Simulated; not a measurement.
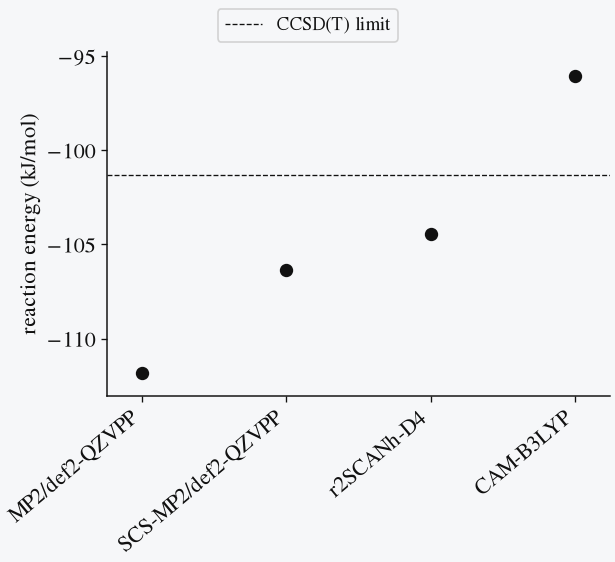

Electronic reaction energy of B₂H₄SO (OBBS) + CH₄S (CS) → CH₅BS₂ (CSBS) + BH₃O (BO) (SMILES in brackets) at several levels (functionals in def2-TZVPP unless a basis is named), isolated molecules at PBE0-D4 triple-zeta geometries, minima by their frequencies, no zero-point or thermal terms. The line is frozen-core CCSD(T) at the basis limit (MP2 extrapolated from triple and quadruple zeta, plus CCSD(T) less MP2 in a smaller set). No dispersion term is added to CAM-B3LYP. The distance of MP2/def2-QZVPP and SCS-MP2/def2-QZVPP to the limit includes basis error.

Q: What range do the values span, the line included?

A: From −111.8 kJ/mol (MP2/def2-QZVPP) to −96.1 kJ/mol (CAM-B3LYP).

Q: Which level comes closest to the line (CCSD(T) limit), and which misses most?

A: Closest r2SCANh-D4 (−104.4 kJ/mol), against −101.3 kJ/mol; farthest MP2/def2-QZVPP (−111.8 kJ/mol).

Known limits of this run: one conformer of each flexible molecule.
